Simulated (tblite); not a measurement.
# C7H14P2: the cost of one run

Computed with tblite 0.8.0 and PySCF 2.14.0, with density-fitted response routines of our own, on a single molecule in the gas phase. Atoms are numbered from 0 throughout.

**1. The molecule as given**

23 atoms, charge 0, multiplicity 1; geometry from: force field or distance geometry start.

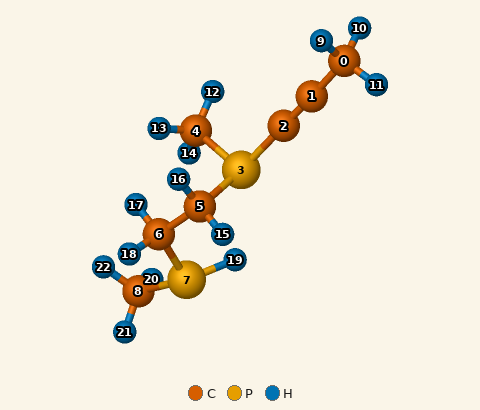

As it starts; carbon orange, phosphorus amber, hydrogen blue, atoms numbered.

**2. Optimising the geometry with GFN2-xTB**

What the job is given:

```
{"job": {"kind": "relax", "xc": "GFN2-xTB", "basis": "xTB"}, "charge": 0, "multiplicity": 1}
C     -4.913800    -0.253400    -1.057000
C     -3.485300    -0.326700    -0.815500
C     -2.282100    -0.381600    -0.592100
P     -0.492300    -0.416600    -0.267900
C     -0.209300    -0.827800     1.552800
C      0.246200     1.250500    -0.546800
C      1.667000     1.204400    -0.001400
P      2.726900    -0.073900    -0.821400
C      4.140800    -0.495100     0.290000
H     -5.364700     0.682900    -0.598500
H     -5.488300    -1.075700    -0.575400
H     -5.049500    -0.258100    -2.165900
H     -1.101400    -1.344600     1.970700
H     -0.026700     0.149900     2.040100
H      0.706100    -1.436500     1.615600
H      0.237900     1.533400    -1.616800
H     -0.309100     2.036800     0.044100
H      1.628100     0.946200     1.088500
H      2.152400     2.212400    -0.027800
H      1.937700    -1.231500    -1.170700
H      4.169500    -1.553400     0.590800
H      5.094100    -0.153400    -0.153300
H      4.011000     0.111600     1.228100
```

The run is started by

```bash
$ OMP_NUM_THREADS=1 python probes_run.py task.json out
```

The driver reads the jobs from task.json and runs them one after another.

**Question.** How long does this first job take on 1 thread of Arm Neoverse N1, shared host, and how much memory does it need?

About 3.5 s, with a peak of 0.18 GiB.
